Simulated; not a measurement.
## 1T-SnBr2 monolayer: dipole of the cell against applied field, fitted and tested on a withheld row

System: 1T-SnBr2 monolayer, 2 Br and 1 Sn in the cell. Cell as run: a = 4.300, b = 4.300, c = 21.397 Å, angles 90.0, 90.0, 120.0°, 3 atoms. From the study “1T-SnBr2 monolayer in a perpendicular field”.

Method: plane-wave DFT, PBE-D3(BJ), built-in PAW; response to a field along the normal, atoms held. The program's warnings: xc potential rough in thin density. Semilocal functionals give gaps that are too small, and excitons are not included. The field series itself is without spin-orbit coupling.

Computed values, one withheld:

| applied field (V/Å) | dipole of the cell (e·Å) |
| --- | --- |
| -0.2 | -0.0863 |
| -0.1 | -0.0432 |
| 0 | 0.0000 |
| 0.1 | ? |
| 0.2 | 0.0863 |
| 0.35 | 0.1511 |

Fit the rows given and predict the dipole of the cell at applied field = 0.1 V/Å.

**Law.** In a weak field the induced dipole is proportional to the field, so the points should lie on a straight line whose intercept is the permanent dipole. In symbols, p = c0 + c1 F, with dipole of the cell in e·Å.

**Fit.** Least squares on 5 rows: the means are 0.05 for F and 0.02158 for the value; the sums about the means are Sxx = 0.2 and Sxy = 0.08633. So c1 = Sxy/Sxx = 0.43165 and c0 = 0.02158 − c1 × 0.05 = -2.5000e-6.

| applied field (V/Å) | computed | fit | computed − fit |
| --- | --- | --- | --- |
| -0.2 | -0.0863 | -0.08633 | 0.00003 |
| -0.1 | -0.0432 | -0.04317 | -0.00003 |
| 0 | 0.0000 | 0.00000 | 0.00000 |
| 0.2 | 0.0863 | 0.08633 | -0.00003 |
| 0.35 | 0.1511 | 0.15107 | 0.00003 |

The slope, 0.432 e Å²/V, is the response of the cell; times 14.40 eV Å it is a polarisability volume α of 6.22 Å³. Over the cell's area of 16.01 Å², 4πα/A = 4.88 Å, which in a slab model is d (1 − 1/ε).

**Prediction.** At applied field = 0.1 V/Å the law predicts 0.04316 e·Å. The computed value is 0.0432 e·Å, within one unit of its last digit of the prediction. The row lies between fitted rows, so this is an interpolation. The miss is of the size of the rounding of the printed values.

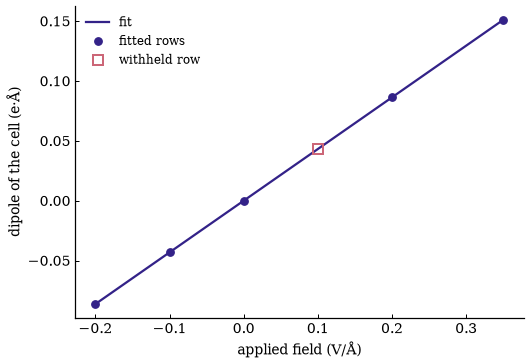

The rows, the fitted law and the withheld row.

Wall times in the study that this comes from, which may hold more runs than are used here (PBE-D3(BJ), SnBr2, 3 atoms, k-mesh 18×18×1, cutoff 420 eV), all on 4 threads of Intel Xeon Platinum 8488C (Sapphire Rapids), shared host:

| run | runs | wall time |
| --- | --- | --- |
| SCF, bands and DOS | 2 | 11 s each |
| SCF and bands | 4 | 6.8 to 7 s each |

[Hosts, paths, dates, database ids (printed as entryN), source tags and the programs' standing remarks are cut or masked in the printed files.]

[Maps of the electrostatic potential energy from the program leave out the sawtooth potential of an applied field or a dipole correction, so their vacuum need not be flat; planar profiles and work functions include it.]
